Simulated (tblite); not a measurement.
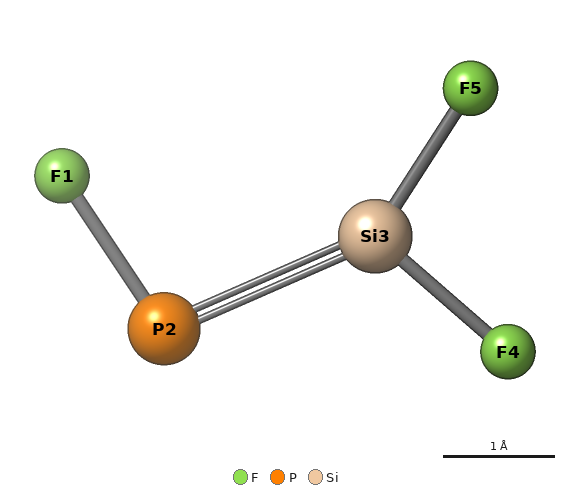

Orthographic view. Distant atoms are faded towards the background colour. Computed geometry: GFN2-xTB optimisation. A GFN2-xTB frequency run at this geometry shows a minimum.

Write a MOL file (V2000) with the atoms in numerical order, bonds sorted by atom number with the orders drawn, and coordinates in the frame of the picture: x right, y up, z towards the viewer, origin at the mean position.

```
SiPF3
                    3D

  5  4  0  0  0  0  0  0  0  0999 V2000
   -2.2900    0.5400   -0.2900 F   0  0  0  0  0  0  0  0  0  0  0  0
   -1.3700   -0.8400   -0.2100 P   0  0  0  0  0  0  0  0  0  0  0  0
    0.5300   -0.0000    0.0700 Si  0  0  0  0  0  4  0  0  0  0  0  0
    1.7300   -1.0400    0.2000 F   0  0  0  0  0  0  0  0  0  0  0  0
    1.4000    1.3300    0.2200 F   0  0  0  0  0  0  0  0  0  0  0  0
  1  2  1  0
  2  3  2  0
  3  4  1  0
  3  5  1  0
M  END
```

Cost: the GFN2-xTB harmonic vibrations run behind this (5 atoms in its input) took 0.08 s of wall time on one thread of Arm Neoverse V1, with a peak memory of 0.17 GiB. The host was shared with other jobs, which can slow a run.
